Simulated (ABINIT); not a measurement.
Hubbard response calculation of Li2V (part 1 of 4)

Li2V (F-43m, 3 atoms in the cell), computed with Kohn-Sham DFT of a periodic cell, PBEsol, DFT+U, JTH PAW PBE v2.0, spin-polarised (ABINIT 10.8.3).

The structure was built on a prototype by a generator; it need not be a known phase.

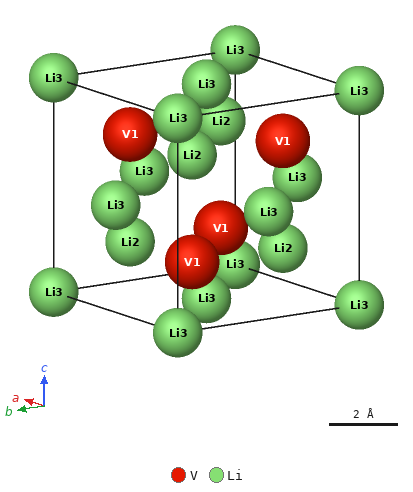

**Figure 1.** The structure (spheres-only view of the cell 4 times as large as that of the calculation, set on its symmetry axes, seen at an oblique angle; atoms are numbered from 1 in the order of the input). An atom can appear more than once, as a periodic image.

### Input file
```
# Datasets
ndtset 3

# Pseudopotentials
pp_dirpath "./"
pseudos "V.GGA_PBE-JTH.xml, Li.GGA_PBE-JTH.xml"

# Structure
structure "poscar:POSCAR"
natom 3

# Plane-wave basis
ecut 13.0
pawecutdg 26.0
pawxcdev 0

# k points
kptopt 2
ngkpt 4 4 4
nshiftk 1
shiftk 0.0 0.0 0.0

# Exchange and correlation
ixc -116133

# Bands and occupations
nband 14
occopt 4
tsmear 0.00499791

# Spin
nsppol 2
spinat
     0.0000000000     0.0000000000     2.0000000000
     0.0000000000     0.0000000000     0.0000000000
     0.0000000000     0.0000000000     0.0000000000
nsym 1

# DFT+U
usepawu 1
lpawu 2 -1
upawu 0.0 0.0 eV
jpawu 0.0 0.0 eV
dmatpuopt 1

# SCF cycle
nstep 120
diemac 12.0
tolvrs 1.0e-9

# Output
prteig 0
prtebands 0
prtden 0
prtwf 0

# Linear response
irdwfk 1
macro_uj 1
pawujat 1
pawujv1 -0.1 eV
pawujv2 0.05 eV
pawujv3 0.1 eV
```

### File POSCAR
```
Li2V
1.0
    0.0000000000      3.2608953900      3.2608953900
    3.2608953900      0.0000000000      3.2608953900
    3.2608953900      3.2608953900      0.0000000000
V Li
1 2
Direct
    0.2500000000      0.2500000000      0.2500000000  V
    0.7500000000      0.7500000000      0.7500000000  Li
    0.0000000000      0.0000000000      0.0000000000  Li
```

### File gs.abi
```
# Pseudopotentials
pp_dirpath "./"
pseudos "V.GGA_PBE-JTH.xml, Li.GGA_PBE-JTH.xml"

# Structure
structure "poscar:POSCAR"
natom 3

# Plane-wave basis
ecut 13.0
pawecutdg 26.0
pawxcdev 0

# k points
kptopt 2
ngkpt 4 4 4
nshiftk 1
shiftk 0.0 0.0 0.0

# Exchange and correlation
ixc -116133

# Bands and occupations
nband 14
occopt 4
tsmear 0.00499791

# Spin
nsppol 2
spinat
     0.0000000000     0.0000000000     2.0000000000
     0.0000000000     0.0000000000     0.0000000000
     0.0000000000     0.0000000000     0.0000000000
nsym 1

# DFT+U
usepawu 1
lpawu 2 -1
upawu 0.0 0.0 eV
jpawu 0.0 0.0 eV
dmatpuopt 1

# SCF cycle
nstep 120
diemac 12.0
tolvrs 1.0e-9

# Output
prteig 0
prtebands 0
prtden 0
```

Machine: 1 thread of AMD EPYC (Zen 5), 32 GiB of memory available, shared host.

Launch command:
```bash
abinit gs.abi > log 2>&1
ln -s gso_WFK runi_DS1_WFK
ln -s gso_WFK runi_DS2_WFK
ln -s gso_WFK runi_DS3_WFK
abinit run.abi > log 2>&1
lruj runo_DS1_LRUJ.nc runo_DS2_LRUJ.nc runo_DS3_LRUJ.nc > lruj.log 2>&1
```

### Output
```
.Version 10.8.3 of ABINIT
 DATASET    1 : space group P1 (#  1); Bravais aP (primitive triclinic)
================================================================================
 Values of the parameters that define the memory need for DATASET  1.
     intxc =       0    ionmov =       0      iscf =      17    lmnmax =      18
     lnmax =       6     mgfft =      30  mpssoang =       3    mqgrid =    3001
     natom =       3  nloc_mem =       2    nspden =       2   nspinor =       1
    nsppol =       2      nsym =       1    n1xccc =       1    ntypat =       2
    occopt =       4   xclevel =       2
       mpw =        1051          nfft =       27000          nkpt =          36
 PAW method is used; the additional fine FFT grid is defined by:
   mgfftf=        45    nfftf =     91125
================================================================================
================================================================================

 DATASET    2 : space group P1 (#  1); Bravais aP (primitive triclinic)
================================================================================
 Values of the parameters that define the memory need for DATASET  2.
     intxc =       0    ionmov =       0      iscf =      17    lmnmax =      18
     lnmax =       6     mgfft =      30  mpssoang =       3    mqgrid =    3001
     natom =       3  nloc_mem =       2    nspden =       2   nspinor =       1
    nsppol =       2      nsym =       1    n1xccc =       1    ntypat =       2
    occopt =       4   xclevel =       2
       mpw =        1051          nfft =       27000          nkpt =          36
 PAW method is used; the additional fine FFT grid is defined by:
   mgfftf=        45    nfftf =     91125
================================================================================
================================================================================

 DATASET    3 : space group P1 (#  1); Bravais aP (primitive triclinic)
================================================================================
 Values of the parameters that define the memory need for DATASET  3.
     intxc =       0    ionmov =       0      iscf =      17    lmnmax =      18
     lnmax =       6     mgfft =      30  mpssoang =       3    mqgrid =    3001
     natom =       3  nloc_mem =       2    nspden =       2   nspinor =       1
    nsppol =       2      nsym =       1    n1xccc =       1    ntypat =       2
    occopt =       4   xclevel =       2
       mpw =        1051          nfft =       27000          nkpt =          36
 PAW method is used; the additional fine FFT grid is defined by:
   mgfftf=        45    nfftf =     91125
================================================================================
================================================================================

--------------------------------------------------------------------------------
------------- Echo of variables that govern the present computation ------------
--------------------------------------------------------------------------------
 -outvars: echo values of preprocessed input variables --------
            acell      1.0000000000E+00  1.0000000000E+00  1.0000000000E+00 Bohr
              amu      5.09415000E+01  6.94100000E+00
         atvshift1      -0.00367   -0.00367   -0.00367   -0.00367   -0.00367
                        -0.00367   -0.00367   -0.00367   -0.00367   -0.00367
                         0.00000    0.00000    0.00000    0.00000    0.00000
                         0.00000    0.00000    0.00000    0.00000    0.00000
                         0.00000    0.00000    0.00000    0.00000    0.00000
                         0.00000    0.00000    0.00000    0.00000    0.00000
         atvshift2       0.00184    0.00184    0.00184    0.00184    0.00184
                         0.00184    0.00184    0.00184    0.00184    0.00184
                         0.00000    0.00000    0.00000    0.00000    0.00000
                         0.00000    0.00000    0.00000    0.00000    0.00000
                         0.00000    0.00000    0.00000    0.00000    0.00000
                         0.00000    0.00000    0.00000    0.00000    0.00000
         atvshift3       0.00367    0.00367    0.00367    0.00367    0.00367
                         0.00367    0.00367    0.00367    0.00367    0.00367
                         0.00000    0.00000    0.00000    0.00000    0.00000
                         0.00000    0.00000    0.00000    0.00000    0.00000
                         0.00000    0.00000    0.00000    0.00000    0.00000
                         0.00000    0.00000    0.00000    0.00000    0.00000
           diemac      1.20000000E+01
           diemix      4.50000000E-01
        dmatpuopt           1
             ecut      1.30000000E+01 Hartree
           irdwfk           1
              ixc     -116133
           jdtset        1    2    3
           kptopt           2
         kptrlatt        4    0    0      0    4    0      0    0    4
          kptrlen      3.48586628E+01
            lpawu           2      -1
         macro_uj        1
            natom           3
            nband          14
        natvshift        5
           ndtset           3
            ngfft          30      30      30
          ngfftdg          45      45      45
             nkpt          36
           nspden           2
           nsppol           2
            nstep         120
             nsym           1
           ntypat           2
           occopt           4
        pawecutdg      2.60000000E+01 Hartree
           pawujv1    -3.6749322176E-03 Hartree
           pawujv2     1.8374661088E-03 Hartree
           pawujv3     3.6749322176E-03 Hartree
         pawxcdev           0
           prtden           0
        prtebands           0
           prteig           0
            prtwf           0
            rprim      0.0000000000E+00  6.1621992123E+00  6.1621992123E+00
                       6.1621992123E+00  0.0000000000E+00  6.1621992123E+00
                       6.1621992123E+00  6.1621992123E+00  0.0000000000E+00
          spgroup           1
           spinat      0.0000000000E+00  0.0000000000E+00  2.0000000000E+00
                       0.0000000000E+00  0.0000000000E+00  0.0000000000E+00
                       0.0000000000E+00  0.0000000000E+00  0.0000000000E+00
           tolvrs      1.00000000E-09
           tsmear      4.99791000E-03 Hartree
            typat      1  2  2
          usepawu           1
           useylm           1
           xangst      1.6304476950E+00  1.6304476950E+00  1.6304476950E+00
                       4.8913430850E+00  4.8913430850E+00  4.8913430850E+00
                       0.0000000000E+00  0.0000000000E+00  0.0000000000E+00
            xcart      3.0810996062E+00  3.0810996062E+00  3.0810996062E+00
                       9.2432988185E+00  9.2432988185E+00  9.2432988185E+00
                       0.0000000000E+00  0.0000000000E+00  0.0000000000E+00
             xred      2.5000000000E-01  2.5000000000E-01  2.5000000000E-01
                       7.5000000000E-01  7.5000000000E-01  7.5000000000E-01
                       0.0000000000E+00  0.0000000000E+00  0.0000000000E+00
            znucl       23.00000    3.00000

================================================================================

 chkinp: Checking input parameters for consistency, jdtset=   1.

 chkinp: Checking input parameters for consistency, jdtset=   2.

 chkinp: Checking input parameters for consistency, jdtset=   3.

================================================================================
== DATASET  1 ==================================================================

--- !DatasetInfo
iteration_state: {dtset: 1, }
dimensions: {natom: 3, nkpt: 36, mband: 14, nsppol: 2, nspinor: 1, nspden: 2, mpw: 1051, }
cutoff_energies: {ecut:  13.0, pawecutdg:  26.0, }
electrons: {nelect:   1.90000000E+01, charge:   0.00000000E+00, occopt:   4.00000000E+00, tsmear:   4.99791000E-03, }
meta: {optdriver: 0, ionmov: 0, optcell: 0, iscf: 17, paral_kgb: 0, }
...

 Real(R)+Recip(G) space primitive vectors, cartesian coordinates (Bohr,Bohr^-1):
 R(1)=  0.0000000  6.1621992  6.1621992  G(1)= -0.0811399  0.0811399  0.0811399
 R(2)=  6.1621992  0.0000000  6.1621992  G(2)=  0.0811399 -0.0811399  0.0811399
 R(3)=  6.1621992  6.1621992  0.0000000  G(3)=  0.0811399  0.0811399 -0.0811399
 Unit cell volume ucvol=  4.6799067E+02 bohr^3
 Angles (23,13,12)=  6.00000000E+01  6.00000000E+01  6.00000000E+01 degrees

 Coarse grid specifications (used for wave-functions):

 getcut: wavevector=  0.0000  0.0000  0.0000  ngfft=  30  30  30
         ecut(hartree)=     13.000   => boxcut(ratio)=   2.12332

 Fine grid specifications (used for densities):

 getcut: wavevector=  0.0000  0.0000  0.0000  ngfft=  45  45  45
         ecut(hartree)=     26.000   => boxcut(ratio)=   2.19963

--- Pseudopotential description ------------------------------------------------
- pspini: atom type   1  psp file is ./V.GGA_PBE-JTH.xml
 Pseudopotential format is: paw10
 basis_size (lnmax)=  6 (lmn_size= 18), orbitals=   0   0   1   1   2   2
 Spheres core radius: rc_sph= 2.21062609
 Shapefunction is BESSEL type: shapef(r,l)=aa(1,l)*jl(q(1,l)*r)+aa(2,l)*jl(q(2,l)*r)
 Radius for shape functions =  2.01138968
 Compensation charge density is not taken into account in XC energy/potential

- pspini: atom type   2  psp file is ./Li.GGA_PBE-JTH.xml
 Pseudopotential format is: paw10
 basis_size (lnmax)=  5 (lmn_size=  9), orbitals=   0   0   0   1   1
 Spheres core radius: rc_sph= 1.60264751
 Shapefunction is BESSEL type: shapef(r,l)=aa(1,l)*jl(q(1,l)*r)+aa(2,l)*jl(q(2,l)*r)
 Radius for shape functions =  1.30023672
 Compensation charge density is not taken into account in XC energy/potential

   6.40034577E+02                                ecore*ucvol(ha*bohr**3)
--------------------------------------------------------------------------------

-inwffil : will read wavefunctions from disk file runi_DS1_WFK

 ******************************************
 DFT+U Method used: FLL
 ******************************************

================================================================================

--- !BeginCycle
iteration_state: {dtset: 1, }
solver: {iscf: 17, nstep: 120, nline: 4, wfoptalg: 10, }
tolerances: {tolvrs: 1.00E-09, }
...

     iter   Etot(hartree)      deltaE(h)  residm     nres2   difmagsph maxmagsph
 ETOT  1  -86.806976401227    -8.681E+01 7.766E-05 8.943E-02 3.052E+00 3.052E+00
 ETOT  2  -86.807153143627    -1.767E-04 1.808E-05 4.008E-01 1.706E-01 2.881E+00
 ETOT  3  -86.806888989547     2.642E-04 4.399E-05 2.576E-04 1.208E-01 3.002E+00
 ETOT  4  -86.806891621708    -2.632E-06 9.507E-06 3.007E-04 1.110E-03 3.003E+00
 ETOT  5  -86.806891487052     1.347E-07 2.228E-06 4.996E-06 2.690E-03 3.000E+00
 ETOT  6  -86.806891572816    -8.576E-08 1.834E-06 2.784E-06 4.426E-05 3.000E+00
 ETOT  7  -86.806891680265    -1.074E-07 5.837E-07 2.826E-06 4.933E-04 3.001E+00
 ETOT  8  -86.806891692493    -1.223E-08 5.391E-07 8.126E-07 5.092E-05 3.001E+00
 ETOT  9  -86.806891696700    -4.207E-09 1.707E-07 1.811E-07 1.490E-04 3.000E+00
 ETOT 10  -86.806891697343    -6.431E-10 1.555E-07 2.671E-08 3.660E-05 3.000E+00
 ETOT 11  -86.806891697438    -9.497E-11 4.957E-08 6.599E-10 2.098E-05 3.000E+00

 At SCF step   11       nres2   =  6.60E-10 < tolvrs=  1.00E-09 =>converged.

 Cartesian components of stress tensor (hartree/bohr^3)
  sigma(1 1)=  6.81370715E-05  sigma(3 2)= -5.45464156E-12
  sigma(2 2)=  6.81370967E-05  sigma(3 1)=  1.84939346E-12
  sigma(3 3)=  6.81368808E-05  sigma(2 1)=  2.90782880E-12

--- !ResultsGS
iteration_state: {dtset: 1, }
comment   : Summary of ground state results
lattice_vectors:
- [  0.0000000,   6.1621992,   6.1621992, ]
- [  6.1621992,   0.0000000,   6.1621992, ]
- [  6.1621992,   6.1621992,   0.0000000, ]
lattice_lengths: [   8.71467,    8.71467,    8.71467, ]
lattice_angles: [ 60.000,  60.000,  60.000, ] # degrees, (23, 13, 12)
lattice_volume:   4.6799067E+02
convergence: {deltae: -9.497E-11, res2:  6.599E-10, residm:  4.957E-08, diffor: null, }
etotal    :  -8.68068917E+01
entropy   :   0.00000000E+00
fermie    :   4.99511123E-02
cartesian_stress_tensor: # hartree/bohr^3
- [  6.81370715E-05,   2.90782880E-12,   1.84939346E-12, ]
- [  2.90782880E-12,   6.81370967E-05,  -5.45464156E-12, ]
- [  1.84939346E-12,  -5.45464156E-12,   6.81368808E-05, ]
pressure_GPa:  -2.0047E+00
xred      :
- [  2.5000E-01,   2.5000E-01,   2.5000E-01,  V]
- [  7.5000E-01,   7.5000E-01,   7.5000E-01, Li]
- [  0.0000E+00,   0.0000E+00,   0.0000E+00, Li]
cartesian_forces: # hartree/bohr
- [ -2.17816471E-10,   2.82128268E-09,  -6.97635667E-09, ]
- [  4.30294347E-10,  -2.61383835E-09,   3.28294299E-09, ]
- [ -2.12477876E-10,  -2.07444334E-10,   3.69341369E-09, ]
force_length_stats: {min:   3.70533192E-09, max:   7.52838843E-09, mean:   5.15071153E-09, }
...

 Integrated electronic and magnetization densities in atomic spheres:
 ------------------------------------------------------------------------------------------------------------
 Radius=ratsph(iatom), smearing ratsm=  0.0000. Diff(up-dn)=approximate z local magnetic moment.
    Atom    Radius    up_density   dn_density  Total(up+dn)  Diff(up-dn)
    1  V   2.21063     7.036571     4.036095     11.072666     3.000476
    2 Li   1.60265     1.041252     1.008800      2.050052     0.032452
    3 Li   1.60265     1.068761     1.010860      2.079622     0.057901
```

Time and hardware: the ABINIT run behind this (3 atoms in its input) took 2.2 min on one thread of AMD EPYC 9R45 (Zen 5). The machine was shared with other jobs, which can slow a run.
